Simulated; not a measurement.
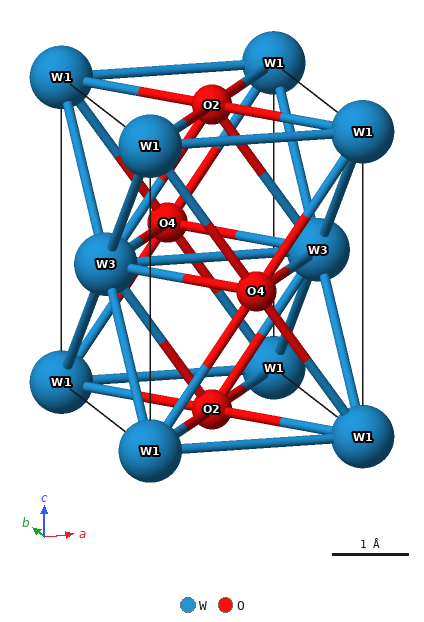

*The input geometry (ball-and-stick view of the reduced cell, seen slightly off an axis; atoms are numbered from 1 in the order of the input).*

Run report: WO, single-point calculation (part 1 of 2)

System: WO (Pm-3m, 4 atoms in the cell).
Method: DFT PBE+U, scalar-relativistic, plane waves, PAW, Ueff = 6.2 eV on W d, spin-polarised.

The structure was built on a prototype by a generator; it need not be a known phase. It belongs to a series of runs on one base structure; here: antiferromagnetic, doubled cell, propagation vector (0, 1/2, 1/2). Figures and captions count atoms from 1; the log counts them from 0 in places.

The program's output
```
W: projections on atomic orbitals take those of the free atom [Kr 4d10 4f14] 5s2 5p6 5d4 6s2, of charge +0.00 (hamiltonian.pseudopotentials.projection_atoms); the dataset's partial waves leave at most 6.5e-5 of an orbital's norm unspanned inside its sphere
O: projections on atomic orbitals take those of the free atom [He] 2s2 2p4, of charge +0.00 (hamiltonian.pseudopotentials.projection_atoms); the dataset's partial waves leave at most 1.9e-8 of an orbital's norm unspanned inside its sphere
Engine: dft, x86_64-unknown-linux-gnu
Pseudopotentials: kind: paw
Pseudopotential: W, paw, valence charge 14, recommended cutoff 420 eV (normal), W.paw
Pseudopotential: O, paw, valence charge 6, recommended cutoff 420 eV (normal), O.paw
Functional definition: PBE
  parameter kappa = 0.804
  parameter beta = 0.06672455060314922
  exchange = pbe_x(kappa = kappa, mu = beta*pi^2/3)
  correlation = pbe_c(beta = beta)
Crystal: 4 atoms, lattice volume = 50.199 Å³
Basis set: ecut = 420 eV, 961 PW (Γ), exchange–correlation on 40×60×80 points (8 copies of the dense FFT grid, shifted against one another)
Bands: 26, of which v1, the nominal top of the filled ones, is band 20 counted from 1 (19 counted from 0)
Symmetry: 16 space group operations
Space group: P4/mmm (ITA 123), of the structure as read, at distance tolerance 3.7e-5 Å
Magnetic group: BNS 123.349 (UNI 1009), of the structure as read, at distance tolerance 3.7e-5 Å
k-points: 160 of 1372
Non-local potential: W, projectors of the file, l = 0: 3, l = 1: 2, l = 2: 2, l = 3: 1
Non-local potential: O, projectors of the file, l = 0: 2, l = 1: 2, l = 2: 1
PAW form: soft (Blöchl's): semilocal exchange-correlation on the pseudo side does not see the compensation charge
PAW one-centre angular grid: W, 590 points (default); XC on 64 Gauss nodes
PAW one-centre angular grid: O, 110 points (default); XC on 64 Gauss nodes
Initial density: superposition of atomic densities (chi_scale 0.1, normalization cell, long waves kept (reshape's long-wave potential 0.00 eV rms))
Starting moments: Σ|m| = 2 μB on 2 of 4 sites
Starting magnetic order: antiferromagnet; a translation exchanges its spin sublattices: spin-degenerate at every k-point
Initial wavefunctions: pseudopotential atomic-orbital guess
Functional: x = pbe(κ = 0.804, μ = 0.2195149727645171), c = pbe(β = 0.06672455060314922)
iter 1 solved again at ethr=2.28e-3 eV; its pass at ethr=3.10e-3 eV (dr2=9.12e-1 eV) is discarded
SCF iter   1: F=—  HF=-21882.679296 eV  |F-HF|=—  |Δ(HF+E_count)|=         —  Δρ=3.79e-2 (↑3.79e-2 ↓3.79e-2)  dr2=9.16e-1  dr2_m=3.15e-1  M=0.000 μB ∫|m|=3.346 μB  β_m=1.00  ethr=2.28e-3  ⟨swp⟩=1.0  Hψ=21207  notcnv=0
preconditioner: auto → Kerker (q_TF=auto, 2.627 Å⁻¹)  [metal: Δε(μ)=0.014 eV  Ē_g=8.376 eV  σ=0.100 eV  W_gap=0.08  n_scr=10 (ndim 8)  ℏωp=25.7 eV  f_vac=0.000  D(μ)=3.15/eV (n_scr^D=30)]
spin=Collinear: Kerker preconditioning applied to the charge; magnetization (m = ρ↑ − ρ↓) channel mixes plain (no charge-response kernel on spin).
SCF iter   2: F=—  HF=-21883.875390 eV  |F-HF|=—  |Δ(HF+E_count)|=    1.20e0  Δρ=2.06e-2 (↑2.06e-2 ↓2.06e-2)  dr2=2.02e-1  dr2_m=9.12e-2  M=0.000 μB ∫|m|=4.251 μB  β_m=1.00  ethr=2.28e-3  ⟨swp⟩=2.4  Hψ=7797  notcnv=0  defer=8
SCF iter   3: F=—  HF=-21884.594240 eV  |F-HF|=—  |Δ(HF+E_count)|=   7.19e-1  Δρ=1.21e-2 (↑1.21e-2 ↓1.21e-2)  dr2=6.83e-2  dr2_m=3.25e-2  M=0.000 μB ∫|m|=4.751 μB  β_m=1.00  ethr=5.06e-4  ⟨swp⟩=2.5  Hψ=7108  notcnv=0  defer=158
SCF iter   4: F=—  HF=-21885.062145 eV  |F-HF|=—  |Δ(HF+E_count)|=   4.68e-1  Δρ=5.74e-3 (↑5.74e-3 ↓5.74e-3)  dr2=3.70e-3  dr2_m=1.36e-2  M=0.000 μB ∫|m|=5.091 μB  β_m=1.00  ethr=1.71e-4  ⟨swp⟩=2.2  Hψ=7440  notcnv=0  defer=188
SCF iter   5: F=—  HF=-21885.376235 eV  |F-HF|=—  |Δ(HF+E_count)|=   3.14e-1  Δρ=4.96e-3 (↑4.96e-3 ↓4.96e-3)  dr2=7.45e-3  dr2_m=9.12e-3  M=0.000 μB ∫|m|=5.357 μB  β_m=1.00  ethr=9.26e-6  ⟨swp⟩=2.2  Hψ=8212  notcnv=0  defer=180
SCF iter   6: F=—  HF=-21885.594928 eV  |F-HF|=—  |Δ(HF+E_count)|=   2.19e-1  Δρ=4.16e-3 (↑4.16e-3 ↓4.16e-3)  dr2=6.14e-3  dr2_m=5.95e-3  M=0.000 μB ∫|m|=5.567 μB  β_m=1.00  ethr=9.26e-6  ⟨swp⟩=2.3  Hψ=7846  notcnv=0  defer=177
SCF iter   7: F=—  HF=-21885.749923 eV  |F-HF|=—  |Δ(HF+E_count)|=   1.55e-1  Δρ=3.81e-3 (↑3.81e-3 ↓3.81e-3)  dr2=8.06e-3  dr2_m=4.52e-3  M=0.000 μB ∫|m|=5.744 μB  β_m=0.30  ethr=9.26e-6  ⟨swp⟩=2.9  Hψ=7717  notcnv=0  defer=181
Mixer restart at iter 7: flushing history
spin-set hold released at iteration 7 (site moments contracting): the magnetisation degrees of freedom join the quasi-Newton model from the next iteration; the mixer history was flushed
SCF iter   8: F=—  HF=-21885.858266 eV  |F-HF|=—  |Δ(HF+E_count)|=   1.08e-1  Δρ=5.03e-3 (↑5.03e-3 ↓5.03e-3)  dr2=9.70e-3  dr2_m=8.75e-3  M=0.000 μB ∫|m|=5.868 μB  β_m=0.44  ethr=9.26e-6  ⟨swp⟩=1.7  Hψ=5496  notcnv=0  defer=186
SCF iter   9: F=—  HF=-21886.107570 eV  |F-HF|=—  |Δ(HF+E_count)|=   2.49e-1  Δρ=6.30e-3 (↑6.30e-3 ↓6.30e-3)  dr2=1.81e-2  dr2_m=1.30e-2  M=0.000 μB ∫|m|=6.300 μB  β_m=0.56  ethr=9.26e-6  ⟨swp⟩=2.8  Hψ=8892  notcnv=0  defer=195
SCF iter  10: F=—  HF=-21886.273030 eV  |F-HF|=—  |Δ(HF+E_count)|=   1.65e-1  Δρ=5.47e-3 (↑5.47e-3 ↓5.47e-3)  dr2=2.65e-2  dr2_m=8.12e-3  M=0.000 μB ∫|m|=6.758 μB  β_m=0.91  ethr=9.26e-6  ⟨swp⟩=2.4  Hψ=9414  notcnv=0  defer=199
SCF iter  11: F=—  HF=-21886.368497 eV  |F-HF|=—  |Δ(HF+E_count)|=   9.55e-2  Δρ=4.68e-3 (↑4.68e-3 ↓4.68e-3)  dr2=1.43e-2  dr2_m=6.59e-3  M=0.000 μB ∫|m|=7.052 μB  β_m=0.96  ethr=9.26e-6  ⟨swp⟩=2.7  Hψ=8929  notcnv=0  defer=203
SCF iter  12: F=—  HF=-21886.453176 eV  |F-HF|=—  |Δ(HF+E_count)|=   8.47e-2  Δρ=3.49e-3 (↑3.49e-3 ↓3.49e-3)  dr2=5.54e-3  dr2_m=2.93e-3  M=0.000 μB ∫|m|=7.322 μB  β_m=0.98  ethr=9.26e-6  ⟨swp⟩=2.4  Hψ=9033  notcnv=0  defer=186
SCF iter  13: F=—  HF=-21886.468802 eV  |F-HF|=—  |Δ(HF+E_count)|=   1.56e-2  Δρ=4.06e-3 (↑4.06e-3 ↓4.06e-3)  dr2=8.01e-3  dr2_m=4.46e-3  M=0.000 μB ∫|m|=7.369 μB  β_m=0.23  ethr=9.26e-6  ⟨swp⟩=2.0  Hψ=7964  notcnv=0  defer=186
SCF iter  14: F=—  HF=-21886.507203 eV  |F-HF|=—  |Δ(HF+E_count)|=   3.84e-2  Δρ=2.79e-3 (↑2.79e-3 ↓2.79e-3)  dr2=3.47e-3  dr2_m=1.58e-3  M=0.000 μB ∫|m|=7.438 μB  β_m=0.99  ethr=9.26e-6  ⟨swp⟩=2.1  Hψ=8053  notcnv=0  defer=184
SCF iter  15: F=—  HF=-21886.581424 eV  |F-HF|=—  |Δ(HF+E_count)|=   7.42e-2  Δρ=3.57e-3 (↑3.57e-3 ↓3.57e-3)  dr2=1.37e-2  dr2_m=2.28e-3  M=0.000 μB ∫|m|=7.513 μB  β_m=0.65  ethr=8.69e-6  ⟨swp⟩=2.8  Hψ=9187  notcnv=0  defer=190
SCF iter  16: F=—  HF=-21886.635195 eV  |F-HF|=—  |Δ(HF+E_count)|=   5.38e-2  Δρ=8.01e-3 (↑8.01e-3 ↓8.01e-3)  dr2=7.60e-2  dr2_m=1.16e-2  M=0.000 μB ∫|m|=7.404 μB  β_m=0.73  ethr=8.69e-6  ⟨swp⟩=2.2  Hψ=9309  notcnv=0  defer=193  recentre
SCF iter  17: F=—  HF=-21886.523350 eV  |F-HF|=—  |Δ(HF+E_count)|=   1.12e-1  Δρ=4.53e-3 (↑4.53e-3 ↓4.53e-3)  dr2=1.56e-2  dr2_m=5.39e-3  M=0.000 μB ∫|m|=7.443 μB  β_m=0.86  ethr=8.69e-6  ⟨swp⟩=2.8  Hψ=9122  notcnv=0  defer=200
SCF iter  18: F=—  HF=-21886.563080 eV  |F-HF|=—  |Δ(HF+E_count)|=   3.97e-2  Δρ=5.83e-3 (↑5.83e-3 ↓5.83e-3)  dr2=4.85e-2  dr2_m=5.40e-3  M=0.000 μB ∫|m|=7.588 μB  β_m=0.64  ethr=8.69e-6  ⟨swp⟩=2.2  Hψ=9323  notcnv=0  defer=197
SCF iter  19: F=—  HF=-21886.526813 eV  |F-HF|=—  |Δ(HF+E_count)|=   3.63e-2  Δρ=3.69e-3 (↑3.69e-3 ↓3.69e-3)  dr2=1.90e-2  dr2_m=2.09e-3  M=0.000 μB ∫|m|=7.544 μB  β_m=0.61  ethr=8.69e-6  ⟨swp⟩=2.7  Hψ=8663  notcnv=0  defer=197
SCF iter  20: F=—  HF=-21886.546497 eV  |F-HF|=—  |Δ(HF+E_count)|=   1.97e-2  Δρ=2.80e-3 (↑2.80e-3 ↓2.80e-3)  dr2=1.17e-2  dr2_m=8.97e-4  M=0.000 μB ∫|m|=7.531 μB  β_m=0.07  ethr=8.69e-6  ⟨swp⟩=2.0  Hψ=8219  notcnv=0  defer=190
SCF iter  21: F=—  HF=-21886.566903 eV  |F-HF|=—  |Δ(HF+E_count)|=   2.04e-2  Δρ=2.87e-3 (↑2.87e-3 ↓2.87e-3)  dr2=9.17e-3  dr2_m=1.05e-3  M=0.000 μB ∫|m|=7.518 μB  β_m=0.21  ethr=8.69e-6  ⟨swp⟩=2.0  Hψ=7111  notcnv=0  defer=190
SCF iter  22: F=—  HF=-21886.618030 eV  |F-HF|=—  |Δ(HF+E_count)|=   5.11e-2  Δρ=4.81e-3 (↑4.81e-3 ↓4.81e-3)  dr2=3.32e-2  dr2_m=3.15e-3  M=0.000 μB ∫|m|=7.521 μB  β_m=0.34  ethr=8.69e-6  ⟨swp⟩=2.0  Hψ=8332  notcnv=0  defer=193  recentre
SCF iter  23: F=—  HF=-21886.531309 eV  |F-HF|=—  |Δ(HF+E_count)|=   8.67e-2  Δρ=2.92e-3 (↑2.92e-3 ↓2.92e-3)  dr2=1.21e-2  dr2_m=1.11e-3  M=0.000 μB ∫|m|=7.526 μB  β_m=0.38  ethr=8.69e-6  ⟨swp⟩=2.5  Hψ=9307  notcnv=0  defer=193
SCF iter  24: F=—  HF=-21886.480229 eV  |F-HF|=—  |Δ(HF+E_count)|=   5.11e-2  Δρ=4.26e-3 (↑4.26e-3 ↓4.26e-3)  dr2=2.46e-2  dr2_m=2.73e-3  M=0.000 μB ∫|m|=7.457 μB  β_m=0.60  ethr=8.69e-6  ⟨swp⟩=2.3  Hψ=8569  notcnv=0  defer=186
SCF iter  25: F=—  HF=-21886.468308 eV  |F-HF|=—  |Δ(HF+E_count)|=   1.19e-2  Δρ=5.26e-3 (↑5.26e-3 ↓5.26e-3)  dr2=3.95e-2  dr2_m=4.15e-3  M=0.000 μB ∫|m|=7.445 μB  β_m=0.43  ethr=8.69e-6  ⟨swp⟩=1.8  Hψ=5878  notcnv=0  defer=177
SCF iter  26: F=—  HF=-21886.392271 eV  |F-HF|=—  |Δ(HF+E_count)|=   7.60e-2  Δρ=8.12e-3 (↑8.12e-3 ↓8.12e-3)  dr2=8.43e-2  dr2_m=1.12e-2  M=0.000 μB ∫|m|=7.362 μB  β_m=0.69  ethr=8.69e-6  ⟨swp⟩=2.2  Hψ=7453  notcnv=0  defer=177  recentre
SCF iter  27: F=—  HF=-21886.469440 eV  |F-HF|=—  |Δ(HF+E_count)|=   7.72e-2  Δρ=5.42e-3 (↑5.42e-3 ↓5.42e-3)  dr2=4.27e-2  dr2_m=4.26e-3  M=0.000 μB ∫|m|=7.449 μB  β_m=0.52  ethr=8.69e-6  ⟨swp⟩=2.0  Hψ=8704  notcnv=0  defer=176
SCF iter  28: F=—  HF=-21886.438172 eV  |F-HF|=—  |Δ(HF+E_count)|=   3.13e-2  Δρ=5.86e-3 (↑5.86e-3 ↓5.86e-3)  dr2=4.46e-2  dr2_m=5.67e-3  M=0.000 μB ∫|m|=7.398 μB  β_m=0.35  ethr=8.69e-6  ⟨swp⟩=2.0  Hψ=7081  notcnv=0  defer=176
SCF iter  29: F=—  HF=-21886.408429 eV  |F-HF|=—  |Δ(HF+E_count)|=   2.97e-2  Δρ=6.41e-3 (↑6.41e-3 ↓6.41e-3)  dr2=4.54e-2  dr2_m=7.54e-3  M=0.000 μB ∫|m|=7.359 μB  β_m=0.32  ethr=8.69e-6  ⟨swp⟩=2.0  Hψ=7031  notcnv=0  defer=173
SCF iter  30: F=—  HF=-21886.451115 eV  |F-HF|=—  |Δ(HF+E_count)|=   4.27e-2  Δρ=3.55e-3 (↑3.55e-3 ↓3.55e-3)  dr2=6.49e-3  dr2_m=2.75e-3  M=0.000 μB ∫|m|=7.388 μB  β_m=0.27  ethr=8.69e-6  ⟨swp⟩=2.1  Hψ=7546  notcnv=0  defer=173
SCF iter  31: F=—  HF=-21886.490411 eV  |F-HF|=—  |Δ(HF+E_count)|=   3.93e-2  Δρ=2.38e-3 (↑2.38e-3 ↓2.38e-3)  dr2=2.78e-3  dr2_m=1.23e-3  M=0.000 μB ∫|m|=7.454 μB  β_m=0.53  ethr=8.69e-6  ⟨swp⟩=2.0  Hψ=7471  notcnv=0  defer=171
SCF iter  32: F=—  HF=-21886.525281 eV  |F-HF|=—  |Δ(HF+E_count)|=   3.49e-2  Δρ=1.95e-3 (↑1.95e-3 ↓1.95e-3)  dr2=2.33e-3  dr2_m=8.22e-4  M=0.000 μB ∫|m|=7.510 μB  β_m=0.55  ethr=6.94e-6  ⟨swp⟩=2.2  Hψ=8223  notcnv=0  defer=171
SCF iter  33: F=—  HF=-21886.566636 eV  |F-HF|=—  |Δ(HF+E_count)|=   4.14e-2  Δρ=2.73e-3 (↑2.73e-3 ↓2.73e-3)  dr2=8.19e-3  dr2_m=1.39e-3  M=0.000 μB ∫|m|=7.542 μB  β_m=0.19  ethr=5.83e-6  ⟨swp⟩=2.6  Hψ=8862  notcnv=0  defer=179
SCF iter  34: F=—  HF=-21886.613333 eV  |F-HF|=—  |Δ(HF+E_count)|=   4.67e-2  Δρ=4.34e-3 (↑4.34e-3 ↓4.34e-3)  dr2=2.35e-2  dr2_m=3.26e-3  M=0.000 μB ∫|m|=7.528 μB  β_m=0.25  ethr=5.83e-6  ⟨swp⟩=2.1  Hψ=8236  notcnv=0  defer=182  recentre
SCF iter  35: F=—  HF=-21886.519558 eV  |F-HF|=—  |Δ(HF+E_count)|=   9.38e-2  Δρ=3.20e-3 (↑3.20e-3 ↓3.20e-3)  dr2=1.43e-2  dr2_m=1.59e-3  M=0.000 μB ∫|m|=7.516 μB  β_m=0.37  ethr=5.83e-6  ⟨swp⟩=3.2  Hψ=10042  notcnv=0  defer=175
SCF iter  36: F=—  HF=-21886.469132 eV  |F-HF|=—  |Δ(HF+E_count)|=   5.04e-2  Δρ=5.13e-3 (↑5.13e-3 ↓5.13e-3)  dr2=3.77e-2  dr2_m=3.97e-3  M=0.000 μB ∫|m|=7.443 μB  β_m=0.23  ethr=5.83e-6  ⟨swp⟩=2.1  Hψ=8745  notcnv=0  defer=171  recentre
SCF iter  37: F=—  HF=-21886.475894 eV  |F-HF|=—  |Δ(HF+E_count)|=   6.76e-3  Δρ=4.85e-3 (↑4.85e-3 ↓4.85e-3)  dr2=3.40e-2  dr2_m=3.53e-3  M=0.000 μB ∫|m|=7.453 μB  β_m=0.09  ethr=5.83e-6  ⟨swp⟩=1.2  Hψ=4218  notcnv=0  defer=172
SCF iter  38: F=—  HF=-21886.523792 eV  |F-HF|=—  |Δ(HF+E_count)|=   4.79e-2  Δρ=3.14e-3 (↑3.14e-3 ↓3.14e-3)  dr2=1.38e-2  dr2_m=1.54e-3  M=0.000 μB ∫|m|=7.522 μB  β_m=0.05  ethr=5.83e-6  ⟨swp⟩=2.5  Hψ=7705  notcnv=0  defer=172
SCF iter  39: F=—  HF=-21886.486233 eV  |F-HF|=—  |Δ(HF+E_count)|=   3.76e-2  Δρ=4.75e-3 (↑4.75e-3 ↓4.75e-3)  dr2=3.39e-2  dr2_m=3.15e-3  M=0.000 μB ∫|m|=7.471 μB  β_m=0.05  ethr=5.83e-6  ⟨swp⟩=2.0  Hψ=8573  notcnv=0  defer=172  recentre
SCF iter  40: F=—  HF=-21886.469555 eV  |F-HF|=—  |Δ(HF+E_count)|=   1.67e-2  Δρ=5.49e-3 (↑5.49e-3 ↓5.49e-3)  dr2=4.50e-2  dr2_m=4.28e-3  M=0.000 μB ∫|m|=7.446 μB  β_m=0.01  ethr=5.83e-6  ⟨swp⟩=2.0  Hψ=6946  notcnv=0  defer=172
SCF iter  41: F=—  HF=-21886.500872 eV  |F-HF|=—  |Δ(HF+E_count)|=   3.13e-2  Δρ=3.88e-3 (↑3.88e-3 ↓3.88e-3)  dr2=2.18e-2  dr2_m=2.23e-3  M=0.000 μB ∫|m|=7.493 μB  β_m=0.01  ethr=5.83e-6  ⟨swp⟩=2.0  Hψ=7166  notcnv=0  defer=171
SCF iter  42: F=—  HF=-21886.558504 eV  |F-HF|=—  |Δ(HF+E_count)|=   5.76e-2  Δρ=3.36e-3 (↑3.36e-3 ↓3.36e-3)  dr2=1.68e-2  dr2_m=1.68e-3  M=0.000 μB ∫|m|=7.546 μB  β_m=0.01  ethr=5.83e-6  ⟨swp⟩=2.1  Hψ=9350  notcnv=0  defer=180
SCF iter  43: F=—  HF=-21886.643820 eV  |F-HF|=—  |Δ(HF+E_count)|=   8.53e-2  Δρ=6.70e-3 (↑6.70e-3 ↓6.70e-3)  dr2=6.93e-2  dr2_m=6.03e-3  M=0.000 μB ∫|m|=7.519 μB  β_m=0.01  ethr=5.83e-6  ⟨swp⟩=2.9  Hψ=9065  notcnv=0  defer=184  recentre
SCF iter  44: F=—  HF=-21886.490123 eV  |F-HF|=—  |Δ(HF+E_count)|=   1.54e-1  Δρ=4.56e-3 (↑4.56e-3 ↓4.56e-3)  dr2=3.13e-2  dr2_m=2.93e-3  M=0.000 μB ∫|m|=7.477 μB  β_m=0.00  ethr=5.83e-6  ⟨swp⟩=3.1  Hψ=11611  notcnv=0  defer=185
SCF iter  45: F=—  HF=-21886.503240 eV  |F-HF|=—  |Δ(HF+E_count)|=   1.31e-2  Δρ=3.99e-3 (↑3.99e-3 ↓3.99e-3)  dr2=2.36e-2  dr2_m=2.28e-3  M=0.000 μB ∫|m|=7.496 μB  β_m=0.00  ethr=5.83e-6  ⟨swp⟩=2.6  Hψ=7922  notcnv=0  defer=179
```

A run of the PBE+U single point behind this (4 atoms in its input) took 4.1 min of wall time on one thread of Intel Xeon at 2.5 GHz (Skylake/Cascade Lake), with a peak memory of 1.1 GiB. The command was `dft run input.yaml --threads 1 --pin off --max-ram 2560MiB --backend cpu --events-out ev --progress --plain --runs-dir out`. The host was shared with other jobs. The program was a development build.
